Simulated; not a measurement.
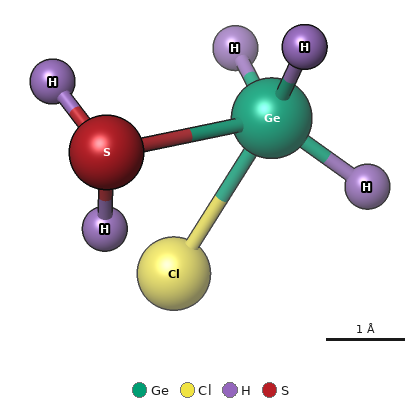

*The starting structure (ball-and-stick view, seen at a tilt). Sticks mark near contacts.*

Bond lengths as drawn: Cl–Ge 2.60 Å, Ge–H 1.55 to 1.57 Å, Ge–S 2.64 Å and H–S 1.36 to 1.49 Å.

Run report: GeH$_{5}$SCl, molecular dynamics (part 1 of 3)

System: GeH$_{5}$SCl.
Method: RKS PBE/def2-SVP.

It belongs to a series of runs on one base structure; here: dynamics from the highest image of the converged band.

**Input**
```yaml
crystal:
  periodic: [false, false, false]
  atoms:
    - { symbol: Ge, position_ang: [-0.178088, 0.045229, -0.159366] }
    - { symbol: Cl, position_ang: [-0.00077, -0.795222, 2.296671] }
    - { symbol: H, position_ang: [1.229797, 0.620747, 0.133411] }
    - { symbol: H, position_ang: [-0.745898, 0.971018, -1.289287] }
    - { symbol: H, position_ang: [-0.253026, -1.413837, -0.663371] }
    - { symbol: S, position_ang: [-2.497956, 0.520192, 1.010905] }
    - { symbol: H, position_ang: [-2.981495, -0.669567, 0.553556] }
    - { symbol: H, position_ang: [-1.622663, -0.151362, 2.019381] }
basis:
  gaussian: { orbitals: def2-SVP }
hamiltonian:
  xc: pbe
md:
  timestep: 0.5
  n_steps: 200
  ensemble: nve
  temperature: 100.0
  initial_velocities: maxwell_boltzmann
  seed: 6024
```

Launched with:
```bash
dft run input.yaml --threads 2 --pin off --max-ram 3072MiB --backend cpu --events-out ev --progress --plain --runs-dir out
```

**What the program printed**
```
Engine: dft, x86_64-unknown-linux-gnu
Functional definition: PBE
  parameter kappa = 0.804
  parameter beta = 0.06672455060314922
  exchange = pbe_x(kappa = kappa, mu = beta*pi^2/3)
  correlation = pbe_c(beta = beta)
1041 factors; their error is unknown
mean field evaluation 1: about -79922.8785 eV, gradient 2.6e1 eV
mean field evaluation 2: about -79921.2326 eV, gradient 3.7e1 eV
mean field evaluation 4: about -79924.1038 eV, gradient 2.9e0 eV
mean field evaluation 8: about -79924.1275 eV, gradient 4.5e-2 eV
mean field evaluation 16: about -79924.0635 eV, gradient 3.5e-5 eV
mean field -79924.06350177 eV, -2937.1551592139 hartree, gradient 3.5e-5 eV, S^2 0.000000; 0 other end points of the search recorded, 0 dependent functions left out
the calculation of the forces begins
reference -79924.06353357 eV, -2937.1551603828 hartree; 35, 35 occupied and 58, 58 virtual orbitals, 1041 factors
md step     0: t =     0.00 fs  T =   100.0 K  F+E_penalty+E_count = -79924.06350177 eV  E_kin = 0.077556 eV  conserved = -79923.98594577 eV  (24 SCF iters)
these checks for a lower state are left out or cut short: starts, cluster_reference, orbital_swaps, neighbouring_geometries, increment
1041 factors; their error is unknown
mean field -79924.06231643 eV, -2937.1551156536 hartree, gradient 4.4e-5 eV, S^2 0.000000; 0 other end points of the search recorded, 0 dependent functions left out
the calculation of the forces begins
reference -79924.06234823 eV, -2937.1551168224 hartree; 35, 35 occupied and 58, 58 virtual orbitals, 1041 factors
md step     1: t =     0.50 fs  T =    98.5 K  F+E_penalty+E_count = -79924.06231643 eV  E_kin = 0.076382 eV  conserved = -79923.98593457 eV  (26 SCF iters)
[... from here on the SCF iterations and repeated set-up lines of each step are left out, up to the last step ...]
md step     2: t =     1.00 fs  T =    94.2 K  F+E_penalty+E_count = -79924.05894038 eV  E_kin = 0.073036 eV  conserved = -79923.98590440 eV  (26 SCF iters)
md step     3: t =     1.50 fs  T =    87.7 K  F+E_penalty+E_count = -79924.05385032 eV  E_kin = 0.067990 eV  conserved = -79923.98586036 eV  (26 SCF iters)
md step     4: t =     2.00 fs  T =    79.9 K  F+E_penalty+E_count = -79924.04774422 eV  E_kin = 0.061934 eV  conserved = -79923.98581003 eV  (25 SCF iters)
md step     5: t =     2.50 fs  T =    71.8 K  F+E_penalty+E_count = -79924.04142147 eV  E_kin = 0.055660 eV  conserved = -79923.98576160 eV  (26 SCF iters)
md step     6: t =     3.00 fs  T =    64.4 K  F+E_penalty+E_count = -79924.03565002 eV  E_kin = 0.049927 eV  conserved = -79923.98572294 eV  (26 SCF iters)
md step     7: t =     3.50 fs  T =    58.5 K  F+E_penalty+E_count = -79924.03104403 eV  E_kin = 0.045345 eV  conserved = -79923.98569952 eV  (25 SCF iters)
md step     8: t =     4.00 fs  T =    54.5 K  F+E_penalty+E_count = -79924.02797743 eV  E_kin = 0.042284 eV  conserved = -79923.98569363 eV  (25 SCF iters)
md step     9: t =     4.50 fs  T =    52.7 K  F+E_penalty+E_count = -79924.02654675 eV  E_kin = 0.040843 eV  conserved = -79923.98570422 eV  (25 SCF iters)
md step    10: t =     5.00 fs  T =    52.7 K  F+E_penalty+E_count = -79924.02658577 eV  E_kin = 0.040858 eV  conserved = -79923.98572786 eV  (26 SCF iters)
md step    11: t =     5.50 fs  T =    54.1 K  F+E_penalty+E_count = -79924.02772079 eV  E_kin = 0.041962 eV  conserved = -79923.98575914 eV  (26 SCF iters)
md step    12: t =     6.00 fs  T =    56.3 K  F+E_penalty+E_count = -79924.02945272 eV  E_kin = 0.043660 eV  conserved = -79923.98579291 eV  (25 SCF iters)
md step    13: t =     6.50 fs  T =    58.6 K  F+E_penalty+E_count = -79924.03124319 eV  E_kin = 0.045419 eV  conserved = -79923.98582389 eV  (26 SCF iters)
md step    14: t =     7.00 fs  T =    60.3 K  F+E_penalty+E_count = -79924.03259558 eV  E_kin = 0.046747 eV  conserved = -79923.98584850 eV  (26 SCF iters)
md step    15: t =     7.50 fs  T =    60.9 K  F+E_penalty+E_count = -79924.03311698 eV  E_kin = 0.047253 eV  conserved = -79923.98586430 eV  (25 SCF iters)
md step    16: t =     8.00 fs  T =    60.2 K  F+E_penalty+E_count = -79924.03255981 eV  E_kin = 0.046691 eV  conserved = -79923.98586918 eV  (26 SCF iters)
md step    17: t =     8.50 fs  T =    58.0 K  F+E_penalty+E_count = -79924.03084657 eV  E_kin = 0.044983 eV  conserved = -79923.98586368 eV  (26 SCF iters)
md step    18: t =     9.00 fs  T =    54.4 K  F+E_penalty+E_count = -79924.02807034 eV  E_kin = 0.042222 eV  conserved = -79923.98584829 eV  (26 SCF iters)
md step    19: t =     9.50 fs  T =    49.8 K  F+E_penalty+E_count = -79924.02448139 eV  E_kin = 0.038656 eV  conserved = -79923.98582505 eV  (26 SCF iters)
md step    20: t =    10.00 fs  T =    44.7 K  F+E_penalty+E_count = -79924.02045413 eV  E_kin = 0.034657 eV  conserved = -79923.98579697 eV  (26 SCF iters)
md step    21: t =    10.50 fs  T =    39.5 K  F+E_penalty+E_count = -79924.01643847 eV  E_kin = 0.030671 eV  conserved = -79923.98576794 eV  (26 SCF iters)
md step    22: t =    11.00 fs  T =    35.0 K  F+E_penalty+E_count = -79924.01289842 eV  E_kin = 0.027156 eV  conserved = -79923.98574206 eV  (25 SCF iters)
md step    23: t =    11.50 fs  T =    31.6 K  F+E_penalty+E_count = -79924.01024627 eV  E_kin = 0.024523 eV  conserved = -79923.98572337 eV  (25 SCF iters)
md step    24: t =    12.00 fs  T =    29.7 K  F+E_penalty+E_count = -79924.00878174 eV  E_kin = 0.023067 eV  conserved = -79923.98571438 eV  (22 SCF iters)
md step    25: t =    12.50 fs  T =    29.6 K  F+E_penalty+E_count = -79924.00864996 eV  E_kin = 0.022934 eV  conserved = -79923.98571624 eV  (22 SCF iters)
md step    26: t =    13.00 fs  T =    31.1 K  F+E_penalty+E_count = -79924.00982481 eV  E_kin = 0.024097 eV  conserved = -79923.98572814 eV  (22 SCF iters)
md step    27: t =    13.50 fs  T =    34.0 K  F+E_penalty+E_count = -79924.01212150 eV  E_kin = 0.026374 eV  conserved = -79923.98574771 eV  (26 SCF iters)
md step    28: t =    14.00 fs  T =    38.0 K  F+E_penalty+E_count = -79924.01523246 eV  E_kin = 0.029461 eV  conserved = -79923.98577176 eV  (26 SCF iters)
md step    29: t =    14.50 fs  T =    42.5 K  F+E_penalty+E_count = -79924.01877597 eV  E_kin = 0.032979 eV  conserved = -79923.98579735 eV  (26 SCF iters)
md step    30: t =    15.00 fs  T =    47.1 K  F+E_penalty+E_count = -79924.02234428 eV  E_kin = 0.036523 eV  conserved = -79923.98582170 eV  (26 SCF iters)
md step    31: t =    15.50 fs  T =    51.2 K  F+E_penalty+E_count = -79924.02554601 eV  E_kin = 0.039703 eV  conserved = -79923.98584312 eV  (26 SCF iters)
md step    32: t =    16.00 fs  T =    54.4 K  F+E_penalty+E_count = -79924.02803784 eV  E_kin = 0.042178 eV  conserved = -79923.98585946 eV  (26 SCF iters)
md step    33: t =    16.50 fs  T =    56.3 K  F+E_penalty+E_count = -79924.02955410 eV  E_kin = 0.043685 eV  conserved = -79923.98586930 eV  (26 SCF iters)
md step    34: t =    17.00 fs  T =    56.8 K  F+E_penalty+E_count = -79924.02993320 eV  E_kin = 0.044062 eV  conserved = -79923.98587093 eV  (26 SCF iters)
md step    35: t =    17.50 fs  T =    55.8 K  F+E_penalty+E_count = -79924.02914478 eV  E_kin = 0.043282 eV  conserved = -79923.98586327 eV  (26 SCF iters)
md step    36: t =    18.00 fs  T =    53.5 K  F+E_penalty+E_count = -79924.02730895 eV  E_kin = 0.041463 eV  conserved = -79923.98584557 eV  (25 SCF iters)
md step    37: t =    18.50 fs  T =    50.1 K  F+E_penalty+E_count = -79924.02470208 eV  E_kin = 0.038882 eV  conserved = -79923.98581977 eV  (26 SCF iters)
md step    38: t =    19.00 fs  T =    46.3 K  F+E_penalty+E_count = -79924.02173358 eV  E_kin = 0.035946 eV  conserved = -79923.98578806 eV  (26 SCF iters)
md step    39: t =    19.50 fs  T =    42.7 K  F+E_penalty+E_count = -79924.01890054 eV  E_kin = 0.033145 eV  conserved = -79923.98575565 eV  (26 SCF iters)
md step    40: t =    20.00 fs  T =    40.0 K  F+E_penalty+E_count = -79924.01671350 eV  E_kin = 0.030986 eV  conserved = -79923.98572760 eV  (26 SCF iters)
md step    41: t =    20.50 fs  T =    38.6 K  F+E_penalty+E_count = -79924.01561405 eV  E_kin = 0.029905 eV  conserved = -79923.98570901 eV  (21 SCF iters)
md step    42: t =    21.00 fs  T =    38.9 K  F+E_penalty+E_count = -79924.01589456 eV  E_kin = 0.030191 eV  conserved = -79923.98570365 eV  (21 SCF iters)
md step    43: t =    21.50 fs  T =    41.2 K  F+E_penalty+E_count = -79924.01763784 eV  E_kin = 0.031924 eV  conserved = -79923.98571337 eV  (21 SCF iters)
md step    44: t =    22.00 fs  T =    45.1 K  F+E_penalty+E_count = -79924.02068816 eV  E_kin = 0.034951 eV  conserved = -79923.98573758 eV  (21 SCF iters)
md step    45: t =    22.50 fs  T =    50.1 K  F+E_penalty+E_count = -79924.02466082 eV  E_kin = 0.038888 eV  conserved = -79923.98577326 eV  (25 SCF iters)
md step    46: t =    23.00 fs  T =    55.7 K  F+E_penalty+E_count = -79924.02898988 eV  E_kin = 0.043175 eV  conserved = -79923.98581519 eV  (26 SCF iters)
md step    47: t =    23.50 fs  T =    60.8 K  F+E_penalty+E_count = -79924.03300922 eV  E_kin = 0.047152 eV  conserved = -79923.98585710 eV  (25 SCF iters)
md step    48: t =    24.00 fs  T =    64.7 K  F+E_penalty+E_count = -79924.03605420 eV  E_kin = 0.050162 eV  conserved = -79923.98589217 eV  (25 SCF iters)
md step    49: t =    24.50 fs  T =    66.6 K  F+E_penalty+E_count = -79924.03757150 eV  E_kin = 0.051657 eV  conserved = -79923.98591435 eV  (26 SCF iters)
md step    50: t =    25.00 fs  T =    66.1 K  F+E_penalty+E_count = -79924.03721809 eV  E_kin = 0.051300 eV  conserved = -79923.98591848 eV  (26 SCF iters)
md step    51: t =    25.50 fs  T =    63.2 K  F+E_penalty+E_count = -79924.03493557 eV  E_kin = 0.049033 eV  conserved = -79923.98590273 eV  (26 SCF iters)
md step    52: t =    26.00 fs  T =    58.2 K  F+E_penalty+E_count = -79924.03097914 eV  E_kin = 0.045111 eV  conserved = -79923.98586862 eV  (26 SCF iters)
md step    53: t =    26.50 fs  T =    51.7 K  F+E_penalty+E_count = -79924.02589272 eV  E_kin = 0.040071 eV  conserved = -79923.98582129 eV  (26 SCF iters)
md step    54: t =    27.00 fs  T =    44.7 K  F+E_penalty+E_count = -79924.02042677 eV  E_kin = 0.034658 eV  conserved = -79923.98576894 eV  (25 SCF iters)
md step    55: t =    27.50 fs  T =    38.3 K  F+E_penalty+E_count = -79924.01540870 eV  E_kin = 0.029687 eV  conserved = -79923.98572136 eV  (25 SCF iters)
md step    56: t =    28.00 fs  T =    33.4 K  F+E_penalty+E_count = -79924.01158901 eV  E_kin = 0.025901 eV  conserved = -79923.98568787 eV  (21 SCF iters)
md step    57: t =    28.50 fs  T =    30.7 K  F+E_penalty+E_count = -79924.00949585 eV  E_kin = 0.023821 eV  conserved = -79923.98567500 eV  (22 SCF iters)
md step    58: t =    29.00 fs  T =    30.5 K  F+E_penalty+E_count = -79924.00933264 eV  E_kin = 0.023648 eV  conserved = -79923.98568487 eV  (22 SCF iters)
md step    59: t =    29.50 fs  T =    32.5 K  F+E_penalty+E_count = -79924.01094395 eV  E_kin = 0.025229 eV  conserved = -79923.98571513 eV  (22 SCF iters)
md step    60: t =    30.00 fs  T =    36.2 K  F+E_penalty+E_count = -79924.01385549 eV  E_kin = 0.028097 eV  conserved = -79923.98575864 eV  (26 SCF iters)
md step    61: t =    30.50 fs  T =    40.7 K  F+E_penalty+E_count = -79924.01737995 eV  E_kin = 0.031573 eV  conserved = -79923.98580669 eV  (26 SCF iters)
md step    62: t =    31.00 fs  T =    45.0 K  F+E_penalty+E_count = -79924.02075579 eV  E_kin = 0.034906 eV  conserved = -79923.98585016 eV  (26 SCF iters)
md step    63: t =    31.50 fs  T =    48.2 K  F+E_penalty+E_count = -79924.02328946 eV  E_kin = 0.037408 eV  conserved = -79923.98588193 eV  (25 SCF iters)
md step    64: t =    32.00 fs  T =    49.7 K  F+E_penalty+E_count = -79924.02446948 eV  E_kin = 0.038572 eV  conserved = -79923.98589772 eV  (26 SCF iters)
md step    65: t =    32.50 fs  T =    49.2 K  F+E_penalty+E_count = -79924.02403544 eV  E_kin = 0.038139 eV  conserved = -79923.98589642 eV  (26 SCF iters)
md step    66: t =    33.00 fs  T =    46.6 K  F+E_penalty+E_count = -79924.02199757 eV  E_kin = 0.036117 eV  conserved = -79923.98588024 eV  (26 SCF iters)
md step    67: t =    33.50 fs  T =    42.2 K  F+E_penalty+E_count = -79924.01860963 eV  E_kin = 0.032758 eV  conserved = -79923.98585209 eV  (26 SCF iters)
md step    68: t =    34.00 fs  T =    36.7 K  F+E_penalty+E_count = -79924.01431391 eV  E_kin = 0.028497 eV  conserved = -79923.98581712 eV  (26 SCF iters)
md step    69: t =    34.50 fs  T =    30.8 K  F+E_penalty+E_count = -79924.00966365 eV  E_kin = 0.023883 eV  conserved = -79923.98578043 eV  (26 SCF iters)
md step    70: t =    35.00 fs  T =    25.1 K  F+E_penalty+E_count = -79924.00524172 eV  E_kin = 0.019495 eV  conserved = -79923.98574690 eV  (26 SCF iters)
md step    71: t =    35.50 fs  T =    20.5 K  F+E_penalty+E_count = -79924.00158251 eV  E_kin = 0.015862 eV  conserved = -79923.98572051 eV  (21 SCF iters)
md step    72: t =    36.00 fs  T =    17.3 K  F+E_penalty+E_count = -79923.99910675 eV  E_kin = 0.013403 eV  conserved = -79923.98570425 eV  (21 SCF iters)
md step    73: t =    36.50 fs  T =    16.0 K  F+E_penalty+E_count = -79923.99807421 eV  E_kin = 0.012375 eV  conserved = -79923.98569963 eV  (22 SCF iters)
md step    74: t =    37.00 fs  T =    16.6 K  F+E_penalty+E_count = -79923.99855955 eV  E_kin = 0.012853 eV  conserved = -79923.98570630 eV  (22 SCF iters)
md step    75: t =    37.50 fs  T =    19.0 K  F+E_penalty+E_count = -79924.00045545 eV  E_kin = 0.014732 eV  conserved = -79923.98572308 eV  (23 SCF iters)
md step    76: t =    38.00 fs  T =    22.9 K  F+E_penalty+E_count = -79924.00349829 eV  E_kin = 0.017752 eV  conserved = -79923.98574671 eV  (23 SCF iters)
md step    77: t =    38.50 fs  T =    27.8 K  F+E_penalty+E_count = -79924.00731715 eV  E_kin = 0.021544 eV  conserved = -79923.98577340 eV  (26 SCF iters)
md step    78: t =    39.00 fs  T =    33.1 K  F+E_penalty+E_count = -79924.01149280 eV  E_kin = 0.025694 eV  conserved = -79923.98579919 eV  (26 SCF iters)
md step    79: t =    39.50 fs  T =    38.4 K  F+E_penalty+E_count = -79924.01561853 eV  E_kin = 0.029797 eV  conserved = -79923.98582154 eV  (26 SCF iters)
md step    80: t =    40.00 fs  T =    43.2 K  F+E_penalty+E_count = -79924.01934769 eV  E_kin = 0.033510 eV  conserved = -79923.98583771 eV  (25 SCF iters)
md step    81: t =    40.50 fs  T =    47.2 K  F+E_penalty+E_count = -79924.02242836 eV  E_kin = 0.036582 eV  conserved = -79923.98584669 eV  (26 SCF iters)
md step    82: t =    41.00 fs  T =    50.1 K  F+E_penalty+E_count = -79924.02471891 eV  E_kin = 0.038870 eV  conserved = -79923.98584908 eV  (25 SCF iters)
md step    83: t =    41.50 fs  T =    52.0 K  F+E_penalty+E_count = -79924.02618775 eV  E_kin = 0.040343 eV  conserved = -79923.98584460 eV  (26 SCF iters)
md step    84: t =    42.00 fs  T =    53.0 K  F+E_penalty+E_count = -79924.02690938 eV  E_kin = 0.041075 eV  conserved = -79923.98583417 eV  (26 SCF iters)
md step    85: t =    42.50 fs  T =    53.2 K  F+E_penalty+E_count = -79924.02705177 eV  E_kin = 0.041233 eV  conserved = -79923.98581886 eV  (26 SCF iters)
md step    86: t =    43.00 fs  T =    52.9 K  F+E_penalty+E_count = -79924.02685858 eV  E_kin = 0.041059 eV  conserved = -79923.98579999 eV  (26 SCF iters)
md step    87: t =    43.50 fs  T =    52.7 K  F+E_penalty+E_count = -79924.02662307 eV  E_kin = 0.040842 eV  conserved = -79923.98578086 eV  (26 SCF iters)
md step    88: t =    44.00 fs  T =    52.7 K  F+E_penalty+E_count = -79924.02664624 eV  E_kin = 0.040882 eV  conserved = -79923.98576424 eV  (26 SCF iters)
md step    89: t =    44.50 fs  T =    53.4 K  F+E_penalty+E_count = -79924.02718963 eV  E_kin = 0.041436 eV  conserved = -79923.98575322 eV  (25 SCF iters)
md step    90: t =    45.00 fs  T =    55.0 K  F+E_penalty+E_count = -79924.02842670 eV  E_kin = 0.042676 eV  conserved = -79923.98575028 eV  (26 SCF iters)
```

The PBE/def2-SVP dynamics run behind this (8 atoms in its input) needed 3.2 min (wall time) on 2 threads of AMD EPYC 7R43 (Zen 3), with a peak memory of 0.15 GiB. The host was shared, so the time is rough. The program was a development build.
